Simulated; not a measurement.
# Electron bands of Ti₂CO₂ MXene bilayer

Ti₂CO₂ MXene bilayer, with a = 3.014 Å in the plane. The plot shows bands taken from a PBE calculation by the program (a plane-wave cutoff of 420 eV and 18 × 18 × 1 k-points). Zero is the top of the valence band.

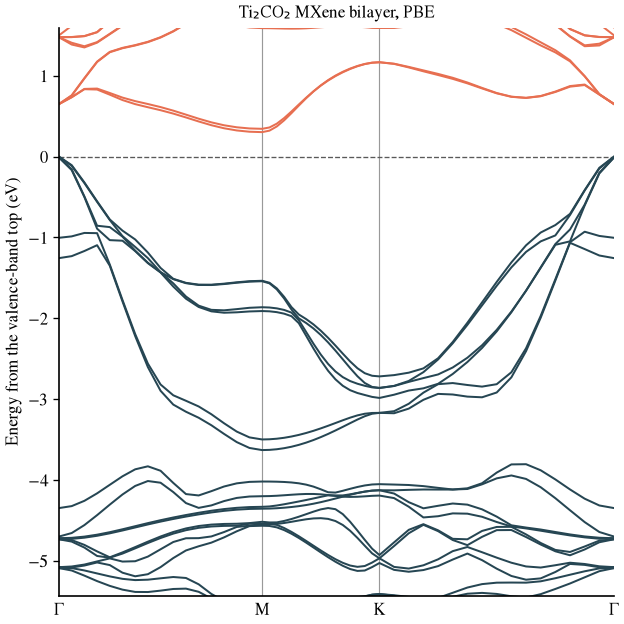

**Where on the path is the highest filled state?** At Γ.

**Where is the bottom of the conduction band?** At M.

**Is the gap on this path direct, and how large is it?** Indirect, 0.30 eV; the smallest vertical gap is 0.65 eV.

Gaps from PBE tend to fall short of measured ones, often by a third or more.

Cost of the run (SCF, bands and DOS, PBE-D4, Ti2CO2, 10 atoms, k-mesh 18×18×1, cutoff 420 eV): 44 s of wall time on 8 threads of Arm Neoverse N1, shared host.
